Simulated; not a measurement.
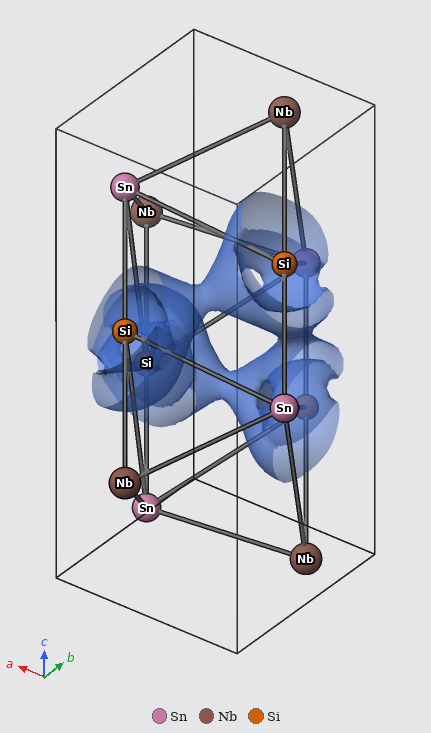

Figure. NbSiSn. Isosurface of the electron localisation function at 0.65 (blue), seen at an oblique angle. Core shells and regions of very low density are left out. Sticks mark near contacts.

Space group P4/nmm; built by placing these elements on a known structure type; the program warned that a starting moment wasn't kept; with non-collinear spins.

Level of theory: DFT, PAW plane waves, PBE.

In a PAW calculation such maps are meaningful between the atoms, not at the nuclei.

Describe the localisation domains.

The ELF exceeds this value in sheets that run through the cell in two directions, counted in one cell of 6 atoms. Any copies at cell faces, edges or corners count once.

Values along some short contacts:
Si–Sn (2.75 Å): the ELF peaks at about 0.70 in the valence shell of Si, 0.9 Å from its nucleus, and is about 0.50 at the midpoint. Nb–Sn (2.83 Å): the ELF is about 0.35 at the midpoint.

Which way does charge flow, and how much by Bader's partition?

Electrons move from Nb towards Sn and Si. Bader charges: Sn −0.23, Nb +0.47 and Si −0.23 e.

The run behind this (6 atoms in its input) took 7.6 min of wall time on 2 threads of Arm Neoverse N1, with a peak memory of 0.73 GiB. Launch command: `dft run input.yaml --threads 2 --pin off --max-ram 2560MiB --backend cpu --events-out ev --progress --plain --runs-dir out`. The host was shared, so the time is rough. The program was a development build.
